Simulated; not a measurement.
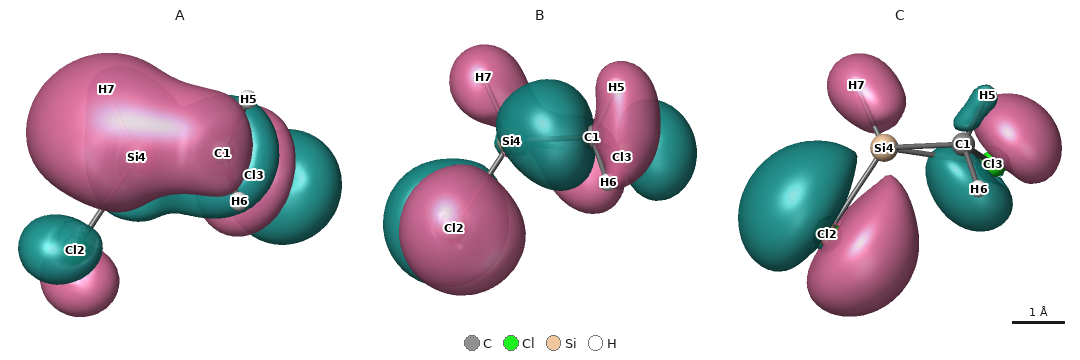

*CH$_{3}$Cl$_{2}$Si (charge +1). Three frontier orbitals at ±0.08 Å⁻³ᐟ² (teal and pink are the two phases), in no order.*

Geometry: r2SCAN-D4/def2-SVP.

Computed with an electronic-structure code, isolated molecule in a Gaussian basis; Kohn-Sham density functional theory, functional PBE0.

```xyz
7

C     0.2105    0.4433    0.9261
Cl   -1.4339    3.0088   -0.3601
Cl    0.8933    0.3873   -0.8584
Si    0.2413    2.1813    0.3234
H     0.9936    0.0529    1.5903
H    -0.7273   -0.1284    0.9363
H     1.4119    3.0406    0.5470
```

### Which picture is the HOMO−1, the HOMO and the LUMO?

C is the HOMO−1 (−15.10 eV). By Hirshfeld shares it lies mainly on Cl2 (about 70 %) and Cl3 (about 15 %); largely a lone pair of Cl2. B is the HOMO (−14.75 eV). It lies mainly on Cl2 (about 50 %), C1 (about 15 %), Cl3 (about 15 %) and Si4 (about 10 %). A is the LUMO (−6.98 eV). It lies mainly on Si4 (about 40 %), Cl3 (about 25 %), C1 (about 20 %) and Cl2 (about 10 %).

### What is the HOMO–LUMO gap?

7.77 eV between the orbital energies.

Timing: the run behind this (7 atoms in its input) needed 7.8 s of wall time on 2 threads of Intel Xeon Platinum 8488C (Sapphire Rapids). Launch command: `dft run input.yaml --threads 2 --pin off --max-ram 4350MiB --events-out events.jsonl --progress --plain --runs-dir runs`. The host was shared, so the time is rough. The program was a development build.
